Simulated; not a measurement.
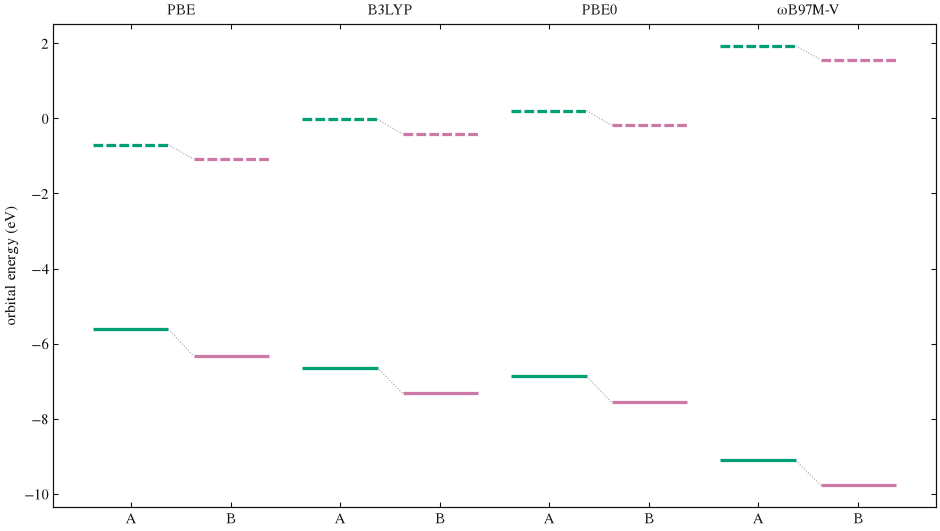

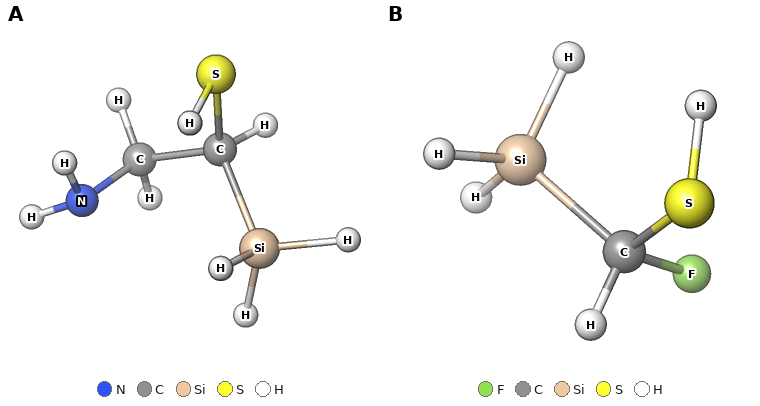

One change: A, C₂H₉NSSi (SMILES NC[C@H]([SiH3])S), becomes B, CH₅FSSi (SMILES F[C@H]([SiH3])S). CH₄N (bound through C) on C is replaced by F. HOMO (solid) and LUMO (dashed) computed in def2-TZVPP at PBE0-D4/def2-TZVP geometries, both minima by their frequencies, gas phase. Empty levels above zero depend strongly on the basis.

### What does the change do to HOMO and LUMO?

PBE: the HOMO falls by 0.72 eV, the LUMO falls by 0.38 eV, and the separation goes from 4.91 to 5.25 eV. B3LYP: the HOMO falls by 0.68 eV, the LUMO falls by 0.39 eV, and the separation goes from 6.62 to 6.91 eV. PBE0: the HOMO falls by 0.69 eV, the LUMO falls by 0.39 eV, and the separation goes from 7.08 to 7.38 eV. ωB97M-V: the HOMO falls by 0.67 eV, the LUMO falls by 0.36 eV, and the separation goes from 11.03 to 11.34 eV.

### Do the functionals agree on the effect?

They agree on the direction for both levels; the HOMO shift lies between −0.72 and −0.67 eV and the LUMO shift between −0.39 and −0.36 eV, while the separations themselves differ by up to 6.1 eV between functionals.

Known limits of this run: one conformer of each flexible molecule.
